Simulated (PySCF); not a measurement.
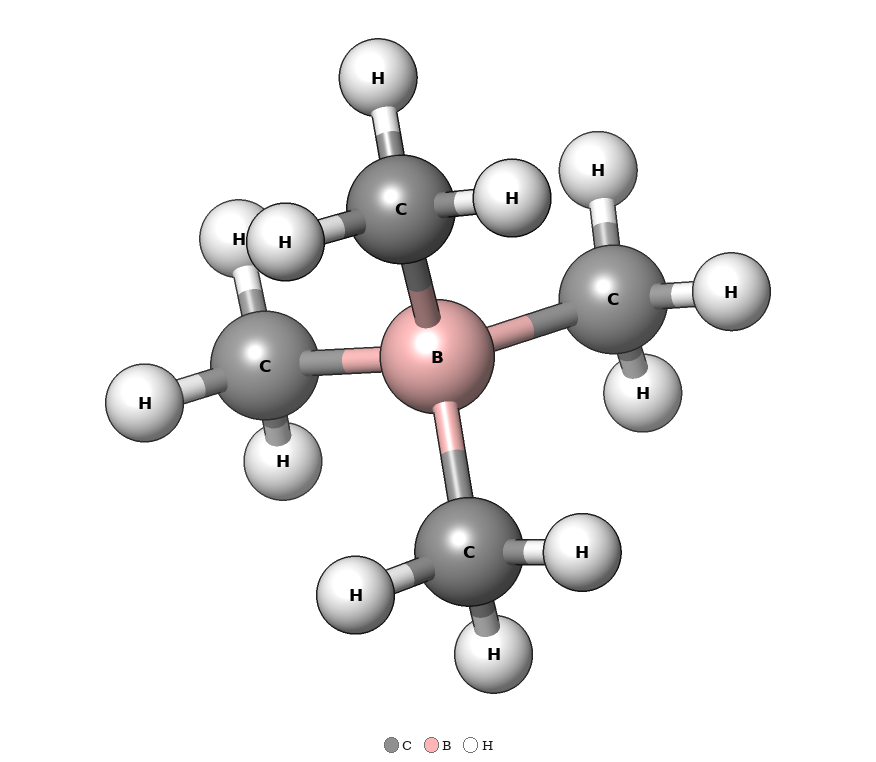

Charge −1, singlet. Computed geometry: GFN2-xTB optimisation. No frequency run is at hand to confirm it as a minimum. Method: CAM-B3LYP/def2-SVPD, gas phase (PySCF 2.14.0).

**Estimate the HOMO energy (Kohn–Sham orbital).**

−3.57 eV.

**What is the mean static polarisability?**

82.3 bohr³.

The geometry is semi-empirical. Around B such bond lengths and angles can be off by a tenth of an ångström or more and by several degrees, and values that hang on the shape move with them.

The TDDFT CAM-B3LYP/def2-SVPD run behind this (17 atoms in its input) took 24 s of wall time on one thread (processor not recorded).
